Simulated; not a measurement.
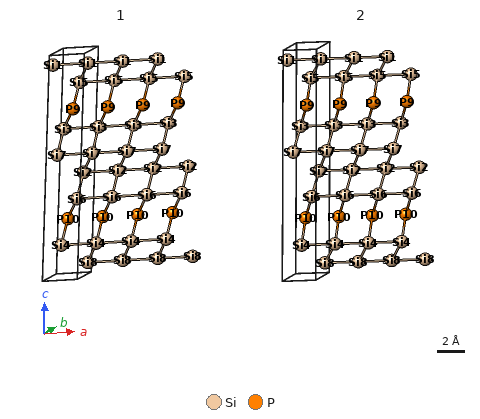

Two geometries of solid Si₄P (a generated structure, set up in P-1) (coarse preliminary run), drawn at one scale. One is the start of a relaxation, the other its converged end. The picture is a ball-and-stick view of the cell of the calculation, repeated 4 × 1 × 1 with one cell outlined, seen slightly off an axis.

Level of theory: DFT PBE, scalar-relativistic, plane waves, PAW. (plane-wave cutoff 420 eV; k-point mesh 8 × 6 × 1; occupations gaussian; smearing width 0.1 eV; no spin polarisation; cell and atoms relaxed; force threshold 0.04 eV/Å; at most 70 steps)

Question: Which geometry has the lower energy?

Answer: Structure 1 is the relaxed one. The energy falls by 40.9 meV per atom in 8 accepted moves (9 points after the start). The largest force component goes from 0.47 to 0.014 eV/Å. Pressure: 0.30 GPa at the start and 0.08 GPa at the end. The SCF was repeated once at an unchanged geometry on a basis and grid sized afresh for the cell, which shifted the energy by 0.1 meV per atom at most. The largest moves relative to the cell, 0.17 Å, are those of Si4 and Si5. Si4 goes roughly along [−3 −1 0]. By element the largest moves are Si 0.17 Å, P 0.09 Å. Cell: a 2.512 → 2.629 Å (+4.7 %), b 3.666 → 3.576 Å (−2.4 %), c 17.532 → 17.173 Å (−2.0 %), β 88.3° → 85.4°, γ 70.6° → 69.7°. Volume −0.8 %. Among the contacts that change: Si3–P9 2.765 → 2.481 Å, Si4–P10 2.687 → 2.490 Å, Si2–Si7 2.600 → 2.469 Å, Si1–Si1 2.512 → 2.629 Å. Bond angles that change, for instance: Si8–Si4–P10 155.3° → 146.2°, Si5–Si1–Si8 154.0° → 145.4°, Si2–Si6–P10 157.5° → 151.0°. The space group stays P-1 (No. 2). Cost: 35 s on 1 thread of Intel(R) Xeon(R) 6975P-C (Granite Rapids) (shared host), peak memory 0.47 GiB.
